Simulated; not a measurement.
**Geometry relaxation of InHCl3O (part 1 of 2)**

- system: InHCl3O, multiplicity 2
- method: UKS PBE/def2-SVP

The input holds or restrains some coordinates. It belongs to a series of runs on one base structure; here: pulled along the bonds that form and break, towards end B.

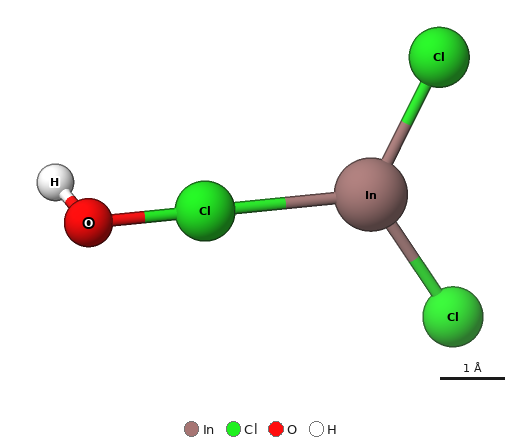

The structure as given in the input (ball-and-stick view, seen at a tilt). Sticks mark near contacts. Bond lengths as drawn: Cl–In 2.44 to 2.69 Å, Cl–O 1.89 Å and H–O 1.01 Å.

## Input file
```yaml
crystal:
  periodic: [false, false, false]
  atoms:
    - { symbol: In, position_ang: [0.0, 0.0, 0.0] }
    - { symbol: Cl, position_ang: [0.0, 0.0, 2.69] }
    - { symbol: Cl, position_ang: [2.113, 0.0, -1.22] }
    - { symbol: Cl, position_ang: [-2.113, 0.0, -1.22] }
    - { symbol: O, position_ang: [0.0, 0.0, 4.58] }
    - { symbol: H, position_ang: [-0.5144, -0.8011, 4.9171] }
magnetization:
  spin_polarized: true
  initial_magnetization: 1
basis:
  gaussian: { orbitals: def2-SVP }
hamiltonian:
  xc: pbe
relax:
  f_tol: 0.15
  max_steps: 25
  restrain:
    - { distance: [1, 4], at: 1.59, k: 30.0 }
    - { distance: [0, 1], at: 3.64, k: 30.0 }
```

Launched with:
```bash
dft run input.yaml --threads 4 --pin off --max-ram 5120MiB --backend cpu --events-out ev --progress --plain --runs-dir out
```

## The program's output
```
The last accepted step is kept in [file] (removed where the run ends without a failure and the disk answers)
Engine: dft, aarch64-unknown-linux-gnu
Functional definition: PBE
  parameter kappa = 0.804
  parameter beta = 0.06672455060314922
  exchange = pbe_x(kappa = kappa, mu = beta*pi^2/3)
  correlation = pbe_c(beta = beta)
1102 factors; their error is unknown
mean field evaluation 1: about -44767.6002 eV, gradient 4.0e1 eV
mean field evaluation 2: about -44565.5384 eV, gradient 1.4e2 eV
mean field evaluation 4: about -44760.8259 eV, gradient 4.4e1 eV
mean field evaluation 8: about -44774.8041 eV, gradient 3.7e-2 eV
mean field evaluation 16: about -44771.2831 eV, gradient 1.3e1 eV
mean field evaluation 32: about -44774.6141 eV, gradient 5.1e0 eV
mean field -44774.80413652 eV, -1645.4437025650 hartree, gradient 1.6e-5 eV, S^2 0.756568; 6 other end points of the search recorded, 0 dependent functions left out
the calculation of the forces begins
reference -44774.80418345 eV, -1645.4437042896 hartree; 41, 40 occupied and 58, 59 virtual orbitals, 1102 factors
relax step   1: F+E_penalty+E_count = -44774.80413652 eV  Δ(F+E_penalty+E_count) = +0.000e0 eV  max|allowed force component| = 1.033e0 eV/Å  E_restraint = 14.88750000 eV  max|allowed force component, restraints' pulls added| = 3.678e1 eV/Å  Δτ_max = 0.0000 Å  (135 SCF iters, accepted)
  distance Cl 1 - O 4 = 1.8900 Å
  distance In 0 - Cl 1 = 2.6900 Å
these checks for a lower state are left out or cut short: starts, cluster_reference, orbital_swaps, neighbouring_geometries, increment
1102 factors; their error is unknown
mean field -44774.62419839 eV, -1645.4370899606 hartree, gradient 2.4e-5 eV, S^2 0.752088; 0 other end points of the search recorded, 0 dependent functions left out
[... from here on the field's lines of each further geometry are left out, up to the last ...]
relax step   2: F+E_penalty+E_count = -44774.62419839 eV  Δ(F+E_penalty+E_count) = +1.799e-1 eV  max|allowed force component| = 1.468e0 eV/Å  E_restraint = 5.23287589 eV  max|allowed force component, restraints' pulls added| = 2.026e1 eV/Å  Δτ_max = 0.1932 Å  (38 SCF iters, accepted)
relax step   3: F+E_penalty+E_count = -44774.18438322 eV  Δ(F+E_penalty+E_count) = +4.398e-1 eV  max|allowed force component| = 4.371e0 eV/Å  E_restraint = 0.54663323 eV  max|allowed force component, restraints' pulls added| = 4.408e0 eV/Å  Δτ_max = 0.1924 Å  (33 SCF iters, accepted)
relax step   4: F+E_penalty+E_count = -44774.46180265 eV  Δ(F+E_penalty+E_count) = -2.774e-1 eV  max|allowed force component| = 2.024e0 eV/Å  E_restraint = 0.07079907 eV  max|allowed force component, restraints' pulls added| = 2.591e-1 eV/Å  Δτ_max = 0.1934 Å  (33 SCF iters, accepted)
relax step   5: F+E_penalty+E_count = -44774.48633969 eV  Δ(F+E_penalty+E_count) = -2.454e-2 eV  max|allowed force component| = 1.943e0 eV/Å  E_restraint = 0.07447470 eV  max|allowed force component, restraints' pulls added| = 2.644e-1 eV/Å  Δτ_max = 0.1017 Å  (32 SCF iters, accepted)
relax step   6: F+E_penalty+E_count = -44774.48383534 eV  Δ(F+E_penalty+E_count) = +2.504e-3 eV  max|allowed force component| = 2.077e0 eV/Å  E_restraint = 0.06392788 eV  max|allowed force component, restraints' pulls added| = 3.644e-2 eV/Å  Δτ_max = 0.0997 Å  (33 SCF iters, accepted)
relax step   7: F+E_penalty+E_count = -44774.52691687 eV  Δ(F+E_penalty+E_count) = -4.308e-2 eV  max|allowed force component| = 1.380e0 eV/Å  E_restraint = 0.11537956 eV  max|allowed force component, restraints' pulls added| = 1.264e0 eV/Å  Δτ_max = 0.1951 Å  (34 SCF iters, rejected (line search))
relax step   8: F+E_penalty+E_count = -44774.50193492 eV  Δ(F+E_penalty+E_count) = -1.810e-2 eV  max|allowed force component| = 1.868e0 eV/Å  E_restraint = 0.07661910 eV  max|allowed force component, restraints' pulls added| = 3.740e-1 eV/Å  Δτ_max = 0.0931 Å  (33 SCF iters, accepted)
relax step   9: F+E_penalty+E_count = -44774.52400862 eV  Δ(F+E_penalty+E_count) = -2.207e-2 eV  max|allowed force component| = 1.584e0 eV/Å  E_restraint = 0.09590338 eV  max|allowed force component, restraints' pulls added| = 8.952e-1 eV/Å  Δτ_max = 0.0977 Å  (33 SCF iters, accepted)
relax step  10: F+E_penalty+E_count = -44774.52302784 eV  Δ(F+E_penalty+E_count) = +9.808e-4 eV  max|allowed force component| = 1.672e0 eV/Å  E_restraint = 0.07103082 eV  max|allowed force component, restraints' pulls added| = 3.270e-1 eV/Å  Δτ_max = 0.1475 Å  (34 SCF iters, accepted)
relax step  11: F+E_penalty+E_count = -44774.52170889 eV  Δ(F+E_penalty+E_count) = +1.319e-3 eV  max|allowed force component| = 1.692e0 eV/Å  E_restraint = 0.06844841 eV  max|allowed force component, restraints' pulls added| = 2.700e-1 eV/Å  Δτ_max = 0.0168 Å  (29 SCF iters, accepted)
relax step  12: F+E_penalty+E_count = -44774.55331841 eV  Δ(F+E_penalty+E_count) = -3.161e-2 eV  max|allowed force component| = 1.388e0 eV/Å  E_restraint = 0.14457668 eV  max|allowed force component, restraints' pulls added| = 1.528e0 eV/Å  Δτ_max = 0.1952 Å  (35 SCF iters, rejected (line search))
relax step  13: F+E_penalty+E_count = -44774.52514225 eV  Δ(F+E_penalty+E_count) = -3.433e-3 eV  max|allowed force component| = 1.672e0 eV/Å  E_restraint = 0.06373811 eV  max|allowed force component, restraints' pulls added| = 1.813e-1 eV/Å  Δτ_max = 0.0976 Å  (33 SCF iters, accepted)
relax step  14: F+E_penalty+E_count = -44774.54046143 eV  Δ(F+E_penalty+E_count) = -1.532e-2 eV  max|allowed force component| = 1.472e0 eV/Å  E_restraint = 0.07122968 eV  max|allowed force component, restraints' pulls added| = 3.823e-1 eV/Å  Δτ_max = 0.0973 Å  (34 SCF iters, accepted)
relax step  15: F+E_penalty+E_count = -44774.54222648 eV  Δ(F+E_penalty+E_count) = -1.765e-3 eV  max|allowed force component| = 1.483e0 eV/Å  E_restraint = 0.05764952 eV  max|allowed force component, restraints' pulls added| = 7.528e-2 eV/Å  Δτ_max = 0.1500 Å  (31 SCF iters, accepted)
relax step  16: F+E_penalty+E_count = -44774.58682912 eV  Δ(F+E_penalty+E_count) = -4.460e-2 eV  max|allowed force component| = 9.533e-1 eV/Å  E_restraint = 0.09762548 eV  max|allowed force component, restraints' pulls added| = 8.656e-1 eV/Å  Δτ_max = 0.1921 Å  (33 SCF iters, accepted)
relax step  17: F+E_penalty+E_count = -44774.58559236 eV  Δ(F+E_penalty+E_count) = +1.237e-3 eV  max|allowed force component| = 1.124e0 eV/Å  E_restraint = 0.07875976 eV  max|allowed force component, restraints' pulls added| = 5.191e-1 eV/Å  Δτ_max = 0.1290 Å  (31 SCF iters, accepted)
relax step  18: F+E_penalty+E_count = -44774.57671470 eV  Δ(F+E_penalty+E_count) = +8.878e-3 eV  max|allowed force component| = 1.441e0 eV/Å  E_restraint = 0.05524108 eV  max|allowed force component, restraints' pulls added| = 2.639e-1 eV/Å  Δτ_max = 0.1952 Å  (32 SCF iters, accepted)
relax step  19: F+E_penalty+E_count = -44774.57834194 eV  Δ(F+E_penalty+E_count) = -1.627e-3 eV  max|allowed force component| = 1.445e0 eV/Å  E_restraint = 0.05479639 eV  max|allowed force component, restraints' pulls added| = 1.676e-1 eV/Å  Δτ_max = 0.0245 Å  (29 SCF iters, accepted)
relax step  20: F+E_penalty+E_count = -44774.61620194 eV  Δ(F+E_penalty+E_count) = -3.786e-2 eV  max|allowed force component| = 1.151e0 eV/Å  E_restraint = 0.09251336 eV  max|allowed force component, restraints' pulls added| = 8.756e-1 eV/Å  Δτ_max = 0.1951 Å  (33 SCF iters, accepted)
relax step  21: F+E_penalty+E_count = -44774.59928667 eV  Δ(F+E_penalty+E_count) = +1.692e-2 eV  max|allowed force component| = 1.510e0 eV/Å  E_restraint = 0.06213160 eV  max|allowed force component, restraints' pulls added| = 1.890e-1 eV/Å  Δτ_max = 0.1209 Å  (31 SCF iters, accepted)
relax step  22: F+E_penalty+E_count = -44774.59940135 eV  Δ(F+E_penalty+E_count) = -1.147e-4 eV  max|allowed force component| = 1.528e0 eV/Å  E_restraint = 0.06128560 eV  max|allowed force component, restraints' pulls added| = 1.630e-1 eV/Å  Δτ_max = 0.0174 Å  (27 SCF iters, accepted)
relax step  23: F+E_penalty+E_count = -44774.58611349 eV  Δ(F+E_penalty+E_count) = +1.329e-2 eV  max|allowed force component| = 1.929e0 eV/Å  E_restraint = 0.05651997 eV  max|allowed force component, restraints' pulls added| = 1.184e0 eV/Å  Δτ_max = 0.1951 Å  (32 SCF iters, rejected (line search))
the calculation of the forces begins
reference -44774.60088369 eV, -1645.4362331610 hartree; 41, 40 occupied and 58, 59 virtual orbitals, 1102 factors
relax step  24: F+E_penalty+E_count = -44774.60084046 eV  Δ(F+E_penalty+E_count) = -1.439e-3 eV  max|allowed force component| = 1.549e0 eV/Å  E_restraint = 0.05963298 eV  max|allowed force component, restraints' pulls added| = 1.128e-1 eV/Å  Δτ_max = 0.0580 Å  (28 SCF iters, accepted)
  distance Cl 1 - O 4 = 1.6529 Å
  distance In 0 - Cl 1 = 3.6352 Å
1102 factors; their error is unknown
mean field evaluation 192: about -44774.3803 eV, gradient 6.6e0 eV
```

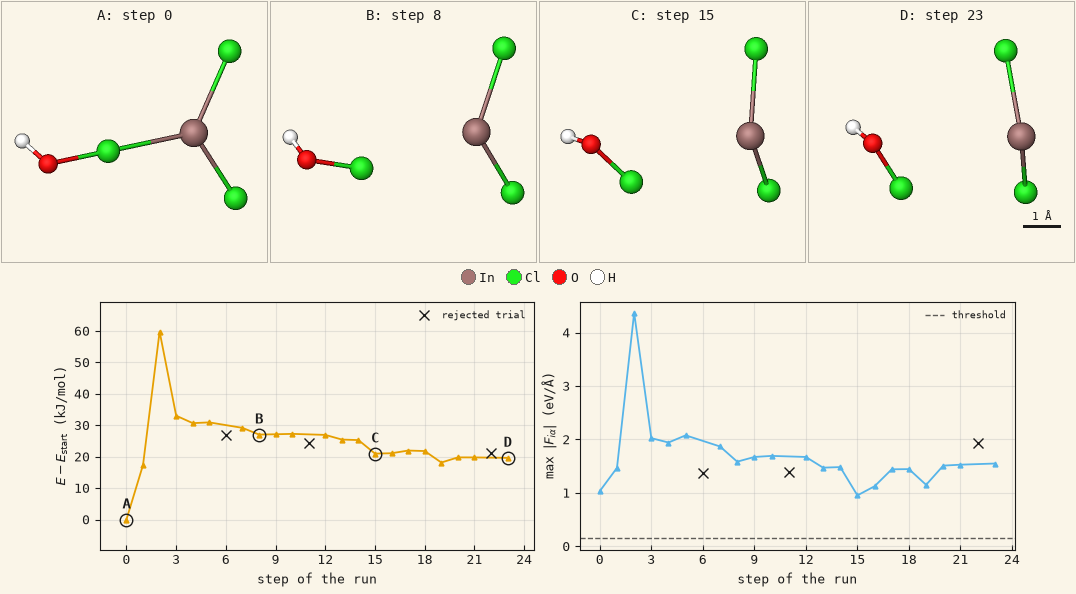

Frames of the restrained relaxation (ball-and-stick view, seen at a tilt) above the curves, on which the letters mark them (the first geometry is step 0 here and step 1 in the log).

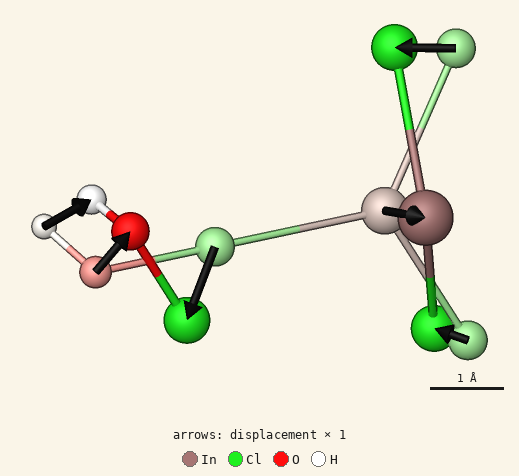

Start (faint) and end (solid) with the displacements as black arrows, at true length (ball-and-stick view, seen at a tilt). The two geometries are laid on each other by the best rigid fit. The atom that moves furthest after the best rigid fit is Cl2 (1.08 Å). By element the largest moves are Cl 1.08 Å, H 0.86 Å, In 0.80 Å, O 0.74 Å. Among the contacts that change: In1–Cl2 2.690 → 3.635 Å, Cl2–O5 1.890 → 1.653 Å, O5–H6 1.010 → 0.981 Å, In1–Cl3 2.440 → 2.419 Å. Bonds break: In1–Cl2 (2.69 → 3.64 Å). Among the angles that change: Cl2–O5–H6 109.5° → 104.2°. The energy rises by 19.6 kJ/mol in 23 geometry steps. The largest force component goes from 1 to 1.5 eV/Å. The line search rejected the trial steps at points 6, 11, 22 (counted from 0) and went back. (Atoms are counted from 1 in the order of the input.)

```
mean field -44774.60084046 eV, -1645.4362315725 hartree, gradient 8.8e-5 eV, S^2 0.751785; 3 other end points of the search recorded, 0 dependent functions left out
the calculation of the forces begins
reference -44774.60088369 eV, -1645.4362331610 hartree; 41, 40 occupied and 58, 59 virtual orbitals, 1102 factors
Total energy: -44774.60088369 eV, -1645.4362331610 hartree
Atom 0 at    -0.066635     0.773236    -0.207815 Å, force     0.026875    -0.059507     0.160349 eV/Å
Atom 1 at     0.924119     0.090908     3.222584 Å, force     1.497576     0.095793    -1.027439 eV/Å
Atom 2 at     2.000913    -0.293391    -0.871856 Å, force     0.005478     0.010400    -0.008043 eV/Å
Atom 3 at    -2.134564    -0.455045    -0.499184 Å, force     0.029469     0.013992     0.025904 eV/Å
Atom 4 at    -0.521398     0.021348     4.021097 Å, force    -1.549447    -0.044848     0.870872 eV/Å
Atom 5 at    -0.716834    -0.938156     4.082274 Å, force    -0.009951    -0.015830    -0.021642 eV/Å
Dipole moment:    -0.003076     0.098127     0.451391 e Å
```

The PBE/def2-SVP relaxation behind this (6 atoms in its input) took 45 s (wall time) on 4 threads of Arm Neoverse V1, with a peak memory of 0.19 GiB. The host was shared, so the time is rough. The program was a development build.
